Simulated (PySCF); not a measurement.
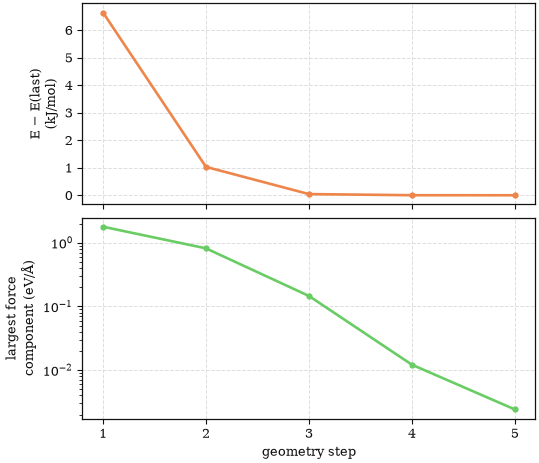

History of a geometry optimisation. The start has point group C2v, which is kept. A held symmetry can leave a saddle point.

IrO₂ molecule (charge +1), multiplicity 5; PySCF, UKS-based PBE0, Ir def2-TZVP with ECP60, O def2-TZVP; non-relativistic Hamiltonian with scalar-relativistic core potentials; density fitting.

### How did it end, and what did it gain?

The optimisation met its thresholds at geometry 5, counting the start as the first. The energy fell by about 6.6 kJ/mol from the first step to the last. The largest force component goes from about 1.8 eV/Å at the start to 2.4 × 10⁻³ eV/Å at the end.

Time and hardware: the PySCF run behind this (3 atoms in its input) took 19 s on 4 threads (processor not recorded).
